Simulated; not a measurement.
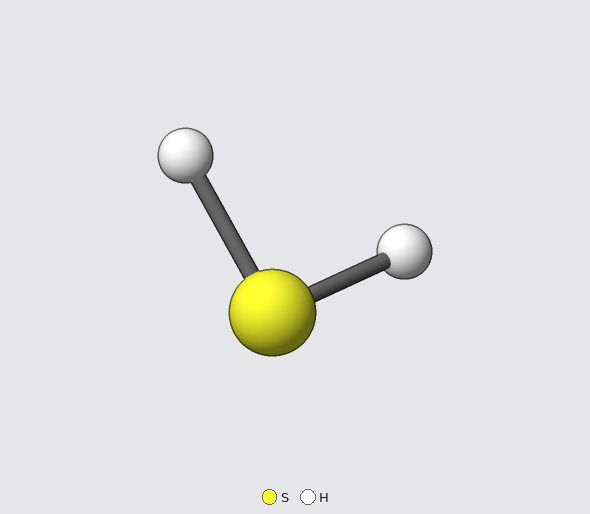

Harmonic vibrations computed with RKS PBE0-D4/def2-TZVP at a stationary point of the same level.

How many imaginary frequencies does it have?

A minimum: no imaginary frequency, and the lowest mode lies at 1209 cm⁻¹.

How many vibrational modes are there, and where do they lie?

3 modes: 1209, 2724, 2739 cm⁻¹.

A run of the PBE0-D4/def2-TZVP vibrational analysis behind this (3 atoms in its input) took 1.1 s (wall time) on 4 threads of Arm Neoverse V2. The host was shared with other jobs. The program was a development build.
